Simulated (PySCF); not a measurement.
**C₆H₁₅PSi: density, localisation and related maps**

```yaml
atoms:
  - { symbol: C, position_ang: [-2.7291, -0.9272, 0.3718] }
  - { symbol: C, position_ang: [-1.5561, -0.8236, -0.5985] }
  - { symbol: C, position_ang: [-0.3008, -0.3544, 0.0982] }
  - { symbol: C, position_ang: [-0.0701, 1.1012, 0.4138] }
  - { symbol: Si, position_ang: [-1.2376, 2.5016, -0.0707] }
  - { symbol: P, position_ang: [1.0570, 0.4101, -0.8965] }
  - { symbol: C, position_ang: [2.5357, -0.0764, 0.1507] }
  - { symbol: C, position_ang: [3.1715, -1.3633, -0.3621] }
  - { symbol: H, position_ang: [-2.9618, 0.0484, 0.7914] }
  - { symbol: H, position_ang: [-2.4885, -1.6053, 1.1887] }
  - { symbol: H, position_ang: [-3.6119, -1.3047, -0.1392] }
  - { symbol: H, position_ang: [-1.3672, -1.8052, -1.0428] }
  - { symbol: H, position_ang: [-1.8069, -0.1364, -1.4081] }
  - { symbol: H, position_ang: [0.0286, -1.0501, 0.8693] }
  - { symbol: H, position_ang: [0.4294, 1.2767, 1.3645] }
  - { symbol: H, position_ang: [-0.4703, 3.7478, -0.0134] }
  - { symbol: H, position_ang: [-1.7744, 2.3225, -1.4182] }
  - { symbol: H, position_ang: [-2.3355, 2.5656, 0.9021] }
  - { symbol: H, position_ang: [3.2592, 0.7423, 0.0893] }
  - { symbol: H, position_ang: [2.2354, -0.1864, 1.1960] }
  - { symbol: H, position_ang: [4.0499, -1.6188, 0.2285] }
  - { symbol: H, position_ang: [3.4749, -1.2491, -1.4011] }
  - { symbol: H, position_ang: [2.4638, -2.1887, -0.3036] }
```

Geometry: GFN2-xTB.

Theory: PBE0/pcSseg-1, SCF density, gas phase, non-relativistic (PySCF).

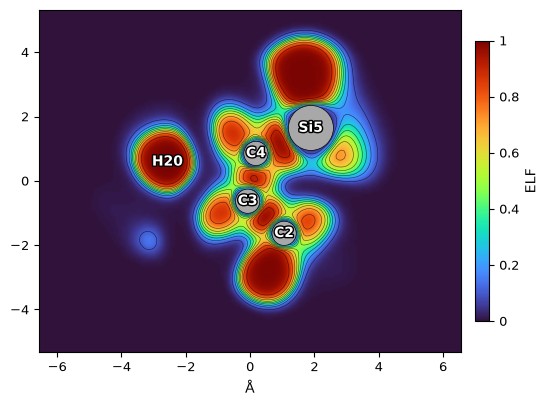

Figure 1. Electron localisation function on the plane of atoms C2, C3 and C4. Grey discs cover the atomic cores.

> Describe what can be read from this map.

The plane passes through C, Si and H nuclei.
C–C (1.51 Å): the ELF peaks at about 0.90 between the atoms; a covalent bond.
C–Si (1.89 Å): the ELF peaks at about 0.95 between the atoms (a covalent bond).

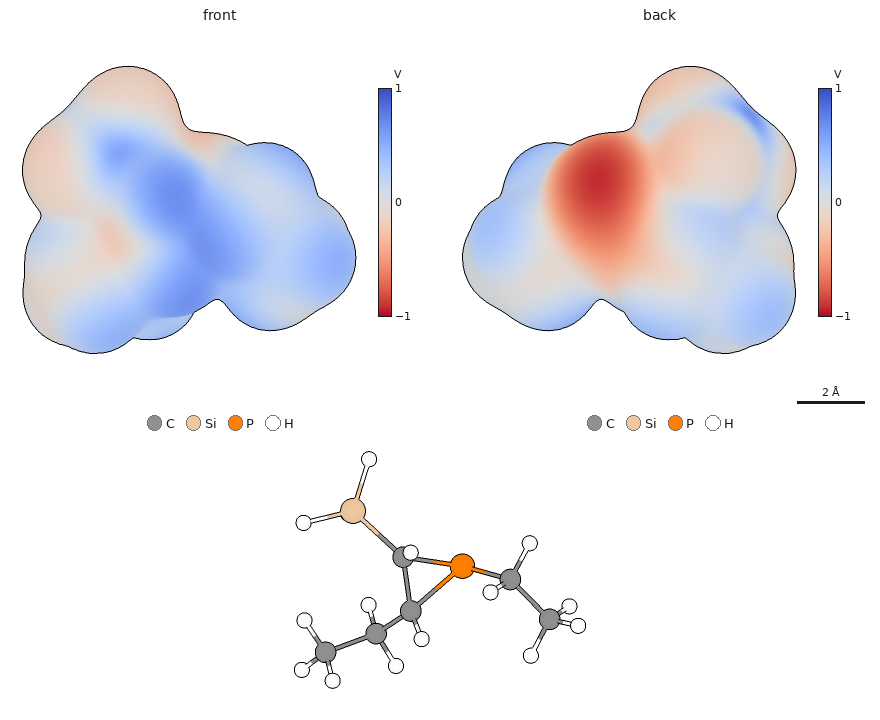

Figure 2. The molecular electrostatic potential painted on the density surface at 0.001 e/bohr³, seen from the front and from behind; red is negative and blue positive. The bare structure is drawn below in the same view.

> Which sites attract a positive test charge, and which a negative one?

A positive charge is drawn to the negative regions and a negative charge to the positive ones. The most negative region (about −0.9 V) lies over P6, the most positive (about +0.7 V) over H14, H15 and H20.

> What dipole moment does the calculation give?

Its dipole moment is 1.59 D.

Timing: the PBE0/pcSseg-1 NMR shielding run behind this (23 atoms in its input) took 56 s (wall time) on one thread of Arm Neoverse V1, with a peak memory of 1 GiB. The host was shared with other jobs.
